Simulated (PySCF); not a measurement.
System: C4H5N2O2S (doublet).

```xyz
14

C     2.2312    1.2211    0.3257
O     2.1309   -0.1954    0.3710
C     0.9224   -0.6840    0.1855
N    -0.1630   -0.0426   -0.0299
C    -1.2136   -0.9397   -0.1698
C    -2.4832   -0.4606   -0.4102
O    -2.7418    0.8510   -0.5147
N    -0.9180   -2.2421   -0.0604
S     0.6702   -2.4422    0.2214
H     1.6100    1.6714    1.1026
H     3.2799    1.4516    0.4951
H     1.9100    1.5940   -0.6490
H    -3.3299   -1.1128   -0.5260
H    -1.9058    1.3298   -0.3934
```

Geometry: GFN2-xTB.

Level of theory: UKS B3LYP, pcH-1 on C H N O S, non-relativistic, mean-field spin-orbit, GIAO (PySCF 2.14.0, density-fitted response routines).

> Predict the electron density, electron localisation function and spin density between the atoms.

C–N (1.28 Å): the density is about 2.7 e/Å³ at the midpoint; the ELF peaks at about 0.90 between the atoms, as expected for localised, covalent bonding.
C–O (1.32 Å): ρ is about 2.6 e/Å³ halfway; the ELF peaks at about 0.90 between the atoms, as expected for a polar covalent bond.
C–C (1.38 Å): ρ at the midpoint is about 2.2 e/Å³; the ELF peaks at about 0.95 between the atoms, as expected for localised, covalent bonding.
S–N (1.63 Å): ρ at the midpoint is about 1.7 e/Å³; the ELF peaks at about 0.85 between the atoms; localised, covalent bonding.
The unpaired spin (1 electron) lies mostly on C6 (about 0.4), N8 (about 0.3), O7 (about 0.2) and S9 (about 0.1), in electrons by Hirshfeld's partition.

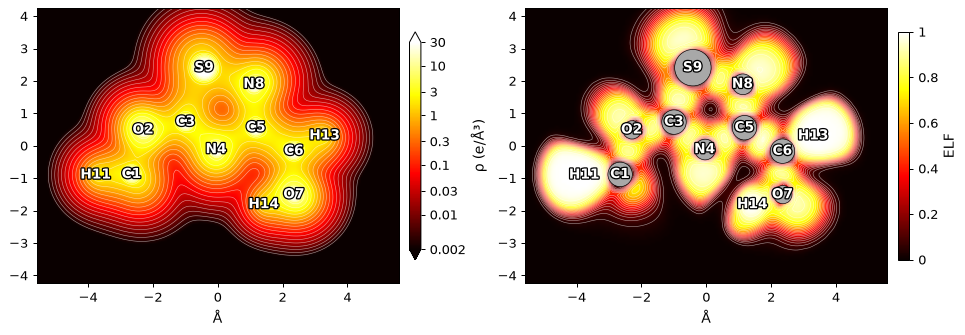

Computed electron density and electron localisation function on the plane of atoms C6, O7 and H14, in this order. Grey discs cover the atomic cores in the ELF map. 

Cost: the PySCF run behind this (14 atoms in its input) took 1.7 min on one thread of Arm Neoverse V2, with a peak memory of 0.97 GiB. The host was shared, so the time is rough.
